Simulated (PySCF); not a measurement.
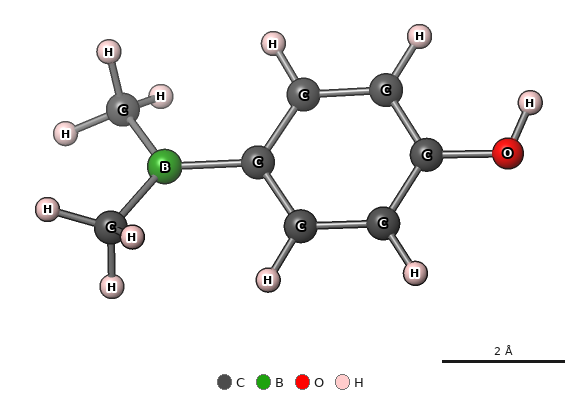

Starting structure of C8H11BO. Style: ball-and-stick. Shown at a tilt.

The start comes from GFN2-xTB.

All numbers below come from PySCF, PBE0-D3(BJ)/def2-SVP geometry optimisation, gas phase.

```xyz
21

C    -2.4900    1.1718    0.2570
B    -1.6193   -0.1134   -0.0381
C    -2.3457   -1.4828   -0.3425
C    -0.0626   -0.0329   -0.0245
C     0.6161    0.9985    0.6338
C     1.9943    1.0693    0.6614
C     2.7542    0.1090    0.0031
O     4.1133    0.1416   -0.0066
C     2.1090   -0.9239   -0.6713
C     0.7326   -0.9900   -0.6693
H    -2.0328    2.0968   -0.0868
H    -2.6189    1.2695    1.3360
H    -3.4905    1.1149   -0.1658
H    -2.4277   -1.6055   -1.4234
H    -1.8070   -2.3527    0.0267
H    -3.3599   -1.5242    0.0487
H     0.0487    1.7569    1.1527
H     2.4903    1.8743    1.1903
H     4.4255    0.9022    0.4985
H     2.7079   -1.6624   -1.1816
H     0.2536   -1.8003   -1.1985
```

**Predict the outcome.**

Over 13 geometry steps the energy falls by 0.087 eV. The atom that moves furthest after the best rigid fit is H11 (0.61 Å). By element the largest moves are H 0.61 Å, C 0.28 Å, O 0.04 Å, B 0.01 Å. Among the contacts that change: C1–H12 1.091 → 1.107 Å, C7–O8 1.360 → 1.344 Å, C10–H21 1.080 → 1.093 Å, C1–H11 1.088 → 1.099 Å. Bond angles that change, for instance: B2–C3–H15 113.6° → 116.2°, B2–C3–H14 108.8° → 106.6°, C1–B2–C3 119.2° → 117.0°. Among other motions, torsion angles change about B2–C4 by about 20°.

Final geometry:

```xyz
21

C    -2.5015    1.0866    0.4714
B    -1.6093   -0.1126   -0.0353
C    -2.3636   -1.3939   -0.5641
C    -0.0494   -0.0362   -0.0156
C     0.6327    1.1118    0.4314
C     2.0189    1.1897    0.4585
C     2.7856    0.1012    0.0252
O     4.1300    0.1179    0.0274
C     2.1437   -1.0568   -0.4312
C     0.7586   -1.1115   -0.4430
H    -2.0152    2.0715    0.5192
H    -2.8183    0.8338    1.5019
H    -3.4341    1.1803   -0.1077
H    -2.6296   -1.1923   -1.6201
H    -1.7901   -2.3319   -0.5556
H    -3.3206   -1.5586   -0.0441
H     0.0602    1.9777    0.7723
H     2.5176    2.0975    0.8138
H     4.4379    0.9671    0.3626
H     2.7552   -1.8965   -0.7671
H     0.2823   -2.0278   -0.8002
```

After the run, drawn alike:

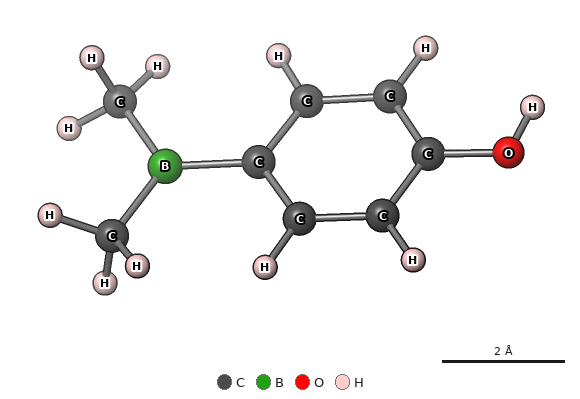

The PBE0-D3(BJ)/def2-SVP geometry optimisation behind this (21 atoms in its input) took 11 min on one thread (processor not recorded).
